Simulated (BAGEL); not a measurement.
**C3H3BCl+ (SMILES ClB[c+]1cc1): HF/6-31G(d) (density fitting with qzvpp-jkfit, spherical functions)**

What is the vertical singlet–triplet gap of C3H3BCl+ at HF/6-31G* (density fitting with qzvpp-jkfit, spherical functions)? 

Program for the calculation: BAGEL 1.2.2.

5 further runs of the same task are left out: 4 that didn't finish, 1 set aside as unsound or not needed. Runs told in other sessions of the task aren't counted.

### 1 Starting point

C3H3BCl+: 8 atoms, total charge +1, spin state singlet. As SMILES, `ClB[c+]1cc1`. The coordinates come from a GFN2-xTB relaxation. This is one conformer, not always the lowest.

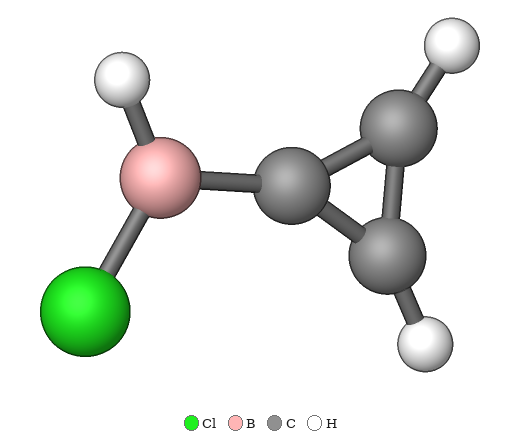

The structure, seen from a chosen angle (chlorine green, boron pink, carbon grey, hydrogen white).

### 2 A single-point energy at HF/6-31G(d) (density fitting with qzvpp-jkfit, spherical functions)

input.json reads:

```json
{ "bagel": [

{
  "title": "molecule",
  "basis": "6-31gs.json",
  "df_basis": "qzvpp-jkfit",
  "angstrom": true,
  "geometry": [
    { "atom": "Cl", "xyz": [      -1.936050,       1.864430,       0.377740 ] },
    { "atom": "B", "xyz": [      -0.501240,       1.196030,       0.874160 ] },
    { "atom": "C", "xyz": [       0.050110,      -0.011530,       0.028460 ] },
    { "atom": "C", "xyz": [       1.019050,      -0.983260,      -0.212220 ] },
    { "atom": "C", "xyz": [      -0.070740,      -0.904640,      -1.034250 ] },
    { "atom": "H", "xyz": [       0.111140,       1.565070,       1.799330 ] },
    { "atom": "H", "xyz": [       1.942990,      -1.456520,       0.047050 ] },
    { "atom": "H", "xyz": [      -0.615260,      -1.269580,      -1.880260 ] }
  ]
},

{ "title": "hf", "charge": 1 },

{ "title": "print", "file": "orbitals.molden", "orbitals": true }

]}
```

The basis set 6-31G* is read from a file made from the Basis Set Exchange's data (not shown).

Command:

```sh
$ BAGEL_NUM_THREADS=1 BAGEL input.json > input.out
```

What it wrote:

```text
* using 1 threads per process

  ===============================================================
  ===============================================================

  *** Geometry ***

  { "atom" : "Cl", "xyz" : [     -3.658604,      3.523262,      0.713825 ] },
  { "atom" : "B", "xyz" : [     -0.947206,      2.260169,      1.651923 ] },
  { "atom" : "C", "xyz" : [      0.094694,     -0.021789,      0.053782 ] },
  { "atom" : "C", "xyz" : [      1.925725,     -1.858092,     -0.401038 ] },
  { "atom" : "C", "xyz" : [     -0.133679,     -1.709522,     -1.954449 ] },
  { "atom" : "H", "xyz" : [      0.210024,      2.957554,      3.400241 ] },
  { "atom" : "H", "xyz" : [      3.671719,     -2.752424,      0.088912 ] },
  { "atom" : "H", "xyz" : [     -1.162673,     -2.399158,     -3.553176 ] },

  Number of auxiliary basis functions:      482

  Since a DF basis is specified, we compute 2- and 3-index integrals:
    o Being stored without compression. Storage requirement is 0.025 GB

  Number of basis functions:       80
  Number of electrons      :       43

    * METHOD: MOLECULE                             0.39

  *** RHF ***

  === Nuclear Repulsion ===
   163.1203837110

      * DIIS with orbital gradients will be used.

  === RHF iteration (6-31gs.json) ===
      0       -599.13348066          0.01087497           0.09
      1       -599.20797612          0.00303896           0.09
      2       -599.21384598          0.00109741           0.09
      3       -599.21466581          0.00017149           0.09
      4       -599.21468336          0.00007149           0.08
      5       -599.21468648          0.00001424           0.09
      6       -599.21468676          0.00000466           0.09
      7       -599.21468679          0.00000176           0.09
      8       -599.21468679          0.00000053           0.09
      9       -599.21468679          0.00000020           0.09
     10       -599.21468679          0.00000007           0.09
     11       -599.21468679          0.00000003           0.09
     12       -599.21468679          0.00000001           0.09
    * SCF iteration converged.

    * Permanent dipole moment:
           (   -1.733614,     2.034288,     0.734950) a.u.

    * METHOD: HF                                   1.35

    * METHOD: PRINT                                0.02

  ===============================================================
```

Run time: 1.9 s. Hardware: 1 thread of Arm Neoverse N1, shared host; peak memory 0.11 GiB.

### 3 The triplet, same level

job.json reads:

```json
{ "bagel": [

{
  "title": "molecule",
  "basis": "6-31gs.json",
  "df_basis": "qzvpp-jkfit",
  "angstrom": true,
  "geometry": [
    { "atom": "Cl", "xyz": [   -1.936050,    1.864430,    0.377740 ] },
    { "atom": "B", "xyz": [   -0.501240,    1.196030,    0.874160 ] },
    { "atom": "C", "xyz": [    0.050110,   -0.011530,    0.028460 ] },
    { "atom": "C", "xyz": [    1.019050,   -0.983260,   -0.212220 ] },
    { "atom": "C", "xyz": [   -0.070740,   -0.904640,   -1.034250 ] },
    { "atom": "H", "xyz": [    0.111140,    1.565070,    1.799330 ] },
    { "atom": "H", "xyz": [    1.942990,   -1.456520,    0.047050 ] },
    { "atom": "H", "xyz": [   -0.615260,   -1.269580,   -1.880260 ] }
  ]
},
{
  "title": "uhf",
  "charge": 1,
  "nopen": 2
},
{
  "title": "print",
  "file": "orbitals.molden",
  "orbitals": true
}

]}
```

The basis set 6-31G* is read from a file made from the Basis Set Exchange's data (not shown).

Command:

```sh
$ BAGEL_NUM_THREADS=1 BAGEL job.json > job.out
```

What it wrote:

```text
* using 1 threads per process

  ===============================================================
  ===============================================================

  *** Geometry ***

  { "atom" : "Cl", "xyz" : [     -3.658604,      3.523262,      0.713825 ] },
  { "atom" : "B", "xyz" : [     -0.947206,      2.260169,      1.651923 ] },
  { "atom" : "C", "xyz" : [      0.094694,     -0.021789,      0.053782 ] },
  { "atom" : "C", "xyz" : [      1.925725,     -1.858092,     -0.401038 ] },
  { "atom" : "C", "xyz" : [     -0.133679,     -1.709522,     -1.954449 ] },
  { "atom" : "H", "xyz" : [      0.210024,      2.957554,      3.400241 ] },
  { "atom" : "H", "xyz" : [      3.671719,     -2.752424,      0.088912 ] },
  { "atom" : "H", "xyz" : [     -1.162673,     -2.399158,     -3.553176 ] },

  Number of auxiliary basis functions:      482

  Since a DF basis is specified, we compute 2- and 3-index integrals:
    o Being stored without compression. Storage requirement is 0.025 GB

  Number of basis functions:       80
  Number of electrons      :       43

    * METHOD: MOLECULE                             0.39

  *** Open-shell HF ***

  === Nuclear Repulsion ===
   163.1203837110

      * DIIS with orbital gradients will be used.

  === UHF iteration (6-31gs.json) ===
      0       -598.93899544          0.02118016           0.17
      1       -599.02105620          0.00751453           0.17
      2       -599.03436829          0.00300778           0.17
      3       -599.04013768          0.00235487           0.17
      4       -599.04543304          0.00176246           0.17
      5       -599.04924354          0.00167656           0.17
      6       -599.05424213          0.00156791           0.18
      7       -599.06071971          0.00113092           0.17
      8       -599.06441335          0.00062808           0.17
      9       -599.06469829          0.00107059           0.18
     10       -599.06498663          0.00025115           0.18
     11       -599.06511213          0.00014985           0.17
     12       -599.06513160          0.00004758           0.17
     13       -599.06513601          0.00002469           0.17
     14       -599.06513716          0.00001182           0.18
     15       -599.06513739          0.00000727           0.17
     16       -599.06513751          0.00000300           0.17
     17       -599.06513755          0.00000188           0.17
     18       -599.06513758          0.00000135           0.17
     19       -599.06513759          0.00000111           0.17
     20       -599.06513761          0.00000066           0.17
     21       -599.06513762          0.00000042           0.17
     22       -599.06513762          0.00000031           0.17
     23       -599.06513762          0.00000021           0.17
     24       -599.06513762          0.00000013           0.17
     25       -599.06513762          0.00000008           0.18
     26       -599.06513762          0.00000006           0.18
     27       -599.06513762          0.00000005           0.17
     28       -599.06513762          0.00000004           0.18
     29       -599.06513762          0.00000003           0.17
     30       -599.06513762          0.00000002           0.18
     31       -599.06513762          0.00000002           0.17
     32       -599.06513762          0.00000001           0.17
     33       -599.06513762          0.00000001           0.17
    * SCF iteration converged.

    * S^2 (UHF) is 2.0130

    * Permanent dipole moment:
           (   -0.051059,     0.477984,     0.476366) a.u.

    * METHOD: UHF                                  6.13

    * METHOD: PRINT                                0.02

  ===============================================================
```

Run time: 6.9 s. Hardware: 1 thread of Arm Neoverse N1, shared host; peak memory 0.11 GiB.

### 4 Outcome

Level: HF/6-31G* (density fitting with qzvpp-jkfit, spherical functions).

```
                                        quantity          value
                           singlet: total energy  -599.21469 Eh
                            singlet: HOMO energy      -16.96 eV
                            singlet: LUMO energy       -4.67 eV
                          singlet: HOMO–LUMO gap       12.30 eV
                           triplet: total energy  -599.06514 Eh
                                   triplet: ⟨S²⟩          2.013
vertical energy of the triplet above the singlet       4.069 eV
```

**Reading.** At this shape the triplet lies 4.07 eV (94 kcal/mol) above the singlet.
